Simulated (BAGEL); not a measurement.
# CuNH3Cl (SMILES [NH3]->[Cu][Cl]): RI-MP2/cc-pVDZ (density fitting with qzvpp-jkfit)

What is the energy change on altering one bond length of CuNH3Cl at RI-MP2/cc-pVDZ (density fitting with qzvpp-jkfit)? 

Program for the calculation: BAGEL 1.2.2.

6 further runs of the same task are left out: 6 that didn't finish.

## 1. Starting point

CuNH3Cl has 6 atoms, charge 0, and is taken as a singlet. SMILES: `[NH3]->[Cu][Cl]`. The shape comes from GFN2-xTB, which is rough for such elements, and wasn't checked as a minimum.

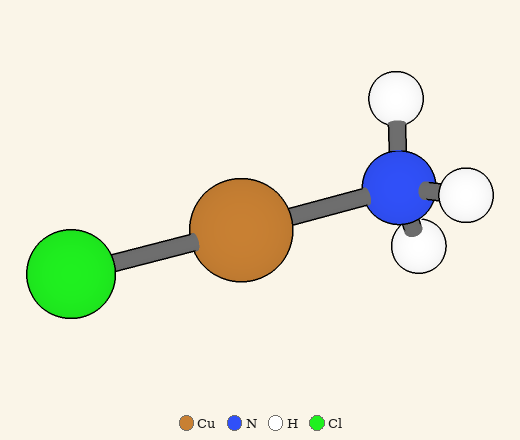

Viewed from a chosen angle; copper orange, nitrogen blue, hydrogen white, chlorine green.

## 2. A single-point energy at RI-MP2/cc-pVDZ (density fitting with qzvpp-jkfit)

calc.json

```json
{ "bagel" : [

{
  "title" : "molecule",
  "basis" : "cc-pvdz.json",
  "df_basis" : "qzvpp-jkfit",
  "angstrom" : true,
  "geometry" : [
    { "atom" : "Cu", "xyz" : [      -0.013220,       0.007560,      -1.101800 ] },
    { "atom" : "N", "xyz" : [       0.001570,      -0.001220,       0.809460 ] },
    { "atom" : "H", "xyz" : [      -0.411340,       0.858800,       1.157820 ] },
    { "atom" : "H", "xyz" : [       0.961850,      -0.072200,       1.133760 ] },
    { "atom" : "H", "xyz" : [      -0.531890,      -0.796570,       1.148850 ] },
    { "atom" : "Cl", "xyz" : [      -0.006980,       0.003620,      -3.148090 ] }
  ]
},

{
  "title" : "hf"
},

{
  "title" : "mp2",
  "ncore" : 11
}

]}
```

The basis set cc-pVDZ is read from a file made from the Basis Set Exchange's data (not shown).

Command:

```bash
BAGEL_NUM_THREADS=1 BAGEL calc.json > calc.out
```

Log:

```text
* using 1 threads per process

  ===============================================================
  ===============================================================

  *** Geometry ***

  { "atom" : "Cu", "xyz" : [     -0.024982,      0.014286,     -2.082100 ] },
  { "atom" : "N", "xyz" : [      0.002967,     -0.002305,      1.529658 ] },
  { "atom" : "H", "xyz" : [     -0.777320,      1.622897,      2.187963 ] },
  { "atom" : "H", "xyz" : [      1.817633,     -0.136438,      2.142496 ] },
  { "atom" : "H", "xyz" : [     -1.005126,     -1.505299,      2.171012 ] },
  { "atom" : "Cl", "xyz" : [     -0.013190,      0.006841,     -5.949028 ] },

  Number of auxiliary basis functions:      523

  Since a DF basis is specified, we compute 2- and 3-index integrals:
    o Being stored without compression. Storage requirement is 0.034 GB

  Number of basis functions:       90
  Number of electrons      :       56

    * METHOD: MOLECULE                             0.85

  *** RHF ***

  === Nuclear Repulsion ===
   236.4681224465

      * DIIS with orbital gradients will be used.

  === RHF iteration (cc-pvdz.json) ===
      0      -2154.05253408          0.04137514           0.18
      1      -2146.25354425          0.16530367           0.17
      2      -2154.73179931          0.00746558           0.20
      3      -2154.76110305          0.00198083           0.21
      4      -2154.76333884          0.00063380           0.18
      5      -2154.76374632          0.00024402           0.16
      6      -2154.76381359          0.00007729           0.16
      7      -2154.76382536          0.00003219           0.16
      8      -2154.76382832          0.00001597           0.16
      9      -2154.76382879          0.00000917           0.17
     10      -2154.76382886          0.00000339           0.17
     11      -2154.76382887          0.00000057           0.20
     12      -2154.76382887          0.00000022           0.18
     13      -2154.76382887          0.00000010           0.17
     14      -2154.76382887          0.00000003           0.19
     15      -2154.76382887          0.00000002           0.19
     16      -2154.76382887          0.00000001           0.15
    * SCF iteration converged.

    * Permanent dipole moment:
           (   -0.007659,     0.003424,    -3.708712) a.u.

    * METHOD: HF                                   3.68

  *** RHF ***

  === Nuclear Repulsion ===
   236.4681224465

      * DIIS with orbital gradients will be used.

  === RHF iteration (cc-pvdz.json) ===
      0      -2154.76382887          0.00000001           0.17
      1      -2154.76382887          0.00000002           0.16
      2      -2154.76382887          0.00000000           0.20
    * SCF iteration converged.

    * Permanent dipole moment:
           (   -0.007659,     0.003424,    -3.708712) a.u.

  === DF-MP2 calculation ===

    * freezing 11 orbitals
    * 3-index integral transformation done
    * assembly done

      MP2 correlation energy:   -1.0319040253      0.13

      MP2 total energy:       -2155.7957328981

    * METHOD: MP2                                  0.85

  ===============================================================
```

It took 6 s on 1 thread of Intel Xeon at 2.50GHz (Skylake/Cascade Lake), shared host.

## 3. The distorted shape

calc.json

```json
{ "bagel" : [

{
  "title" : "molecule",
  "basis" : "cc-pvdz.json",
  "df_basis" : "qzvpp-jkfit",
  "angstrom" : true,
  "geometry" : [
    { "atom" : "Cu", "xyz" : [       0.110651,      -0.250441,      -1.206306 ] },
    { "atom" : "N", "xyz" : [       0.125441,      -0.259221,       0.704954 ] },
    { "atom" : "H", "xyz" : [      -0.411340,       0.858800,       1.157820 ] },
    { "atom" : "H", "xyz" : [       1.085721,      -0.330201,       1.029254 ] },
    { "atom" : "H", "xyz" : [      -0.408019,      -1.054571,       1.044344 ] },
    { "atom" : "Cl", "xyz" : [       0.116891,      -0.254381,      -3.252596 ] }
  ]
},

{ "title" : "hf" },

{ "title" : "mp2", "ncore" : 11 }

]}
```

The basis set cc-pVDZ is read from a file made from the Basis Set Exchange's data (not shown).

Command:

```bash
BAGEL_NUM_THREADS=1 BAGEL calc.json > calc.out
```

Log:

```text
* using 1 threads per process

  ===============================================================
  ===============================================================

  *** Geometry ***

  { "atom" : "Cu", "xyz" : [      0.209100,     -0.473265,     -2.279588 ] },
  { "atom" : "N", "xyz" : [      0.237049,     -0.489857,      1.332170 ] },
  { "atom" : "H", "xyz" : [     -0.777320,      1.622897,      2.187963 ] },
  { "atom" : "H", "xyz" : [      2.051715,     -0.623989,      1.945008 ] },
  { "atom" : "H", "xyz" : [     -0.771044,     -1.992850,      1.973524 ] },
  { "atom" : "Cl", "xyz" : [      0.220892,     -0.480710,     -6.146516 ] },

  Number of auxiliary basis functions:      523

  Since a DF basis is specified, we compute 2- and 3-index integrals:
    o Being stored without compression. Storage requirement is 0.034 GB

  Number of basis functions:       90
  Number of electrons      :       56

    * METHOD: MOLECULE                             1.00

  *** RHF ***

  === Nuclear Repulsion ===
   234.9566577594

      * DIIS with orbital gradients will be used.

  === RHF iteration (cc-pvdz.json) ===
      0      -2153.98762625          0.04148954           0.24
      1      -2142.18772773          0.17987590           0.21
      2      -2154.67064877          0.00780176           0.17
      3      -2154.70908989          0.00241444           0.16
      4      -2154.71311233          0.00083778           0.17
      5      -2154.71378092          0.00032371           0.17
      6      -2154.71391609          0.00009550           0.16
      7      -2154.71393650          0.00003895           0.17
      8      -2154.71394049          0.00002415           0.19
      9      -2154.71394130          0.00001727           0.19
     10      -2154.71394152          0.00000490           0.19
     11      -2154.71394155          0.00000131           0.20
     12      -2154.71394155          0.00000061           0.22
     13      -2154.71394156          0.00000021           0.23
     14      -2154.71394156          0.00000008           0.22
     15      -2154.71394156          0.00000006           0.21
     16      -2154.71394156          0.00000003           0.21
     17      -2154.71394156          0.00000001           0.20
     18      -2154.71394156          0.00000001           0.20
    * SCF iteration converged.

    * Permanent dipole moment:
           (    0.035453,    -0.086319,    -3.737491) a.u.

    * METHOD: HF                                   4.57

  *** RHF ***

  === Nuclear Repulsion ===
   234.9566577594

      * DIIS with orbital gradients will be used.

  === RHF iteration (cc-pvdz.json) ===
      0      -2154.71394156          0.00000000           0.20
    * SCF iteration converged.

    * Permanent dipole moment:
           (    0.035453,    -0.086319,    -3.737491) a.u.

  === DF-MP2 calculation ===

    * freezing 11 orbitals
    * 3-index integral transformation done
    * assembly done

      MP2 correlation energy:   -1.0399747162      0.14

      MP2 total energy:       -2155.7539162714

    * METHOD: MP2                                  0.58

  ===============================================================
```

Run time: 6.9 s. Hardware: 1 thread of Intel Xeon at 2.50GHz (Skylake/Cascade Lake), shared host.

## 4. Summary of results

Level: RI-MP2/cc-pVDZ (density fitting with qzvpp-jkfit), 11 core orbitals frozen.

| quantity | value |
| --- | --- |
| first shape: total energy | -2155.79573 Eh |
| first shape: correlation energy (11 core orbitals frozen) | -1031.9 mEh |
| distorted shape: total energy | -2155.75392 Eh |
| distorted shape: correlation energy (11 core orbitals frozen) | -1040.0 mEh |
| energy change with the N2–H3 bond stretched from 1.016 to 1.320 Å | 1.138 eV |

What this shows: With the N2–H3 bond stretched from 1.016 to 1.320 Å the energy rises by 1.14 eV (110 kJ/mol). The first shape isn't relaxed at this level, so the change isn't measured from a minimum.
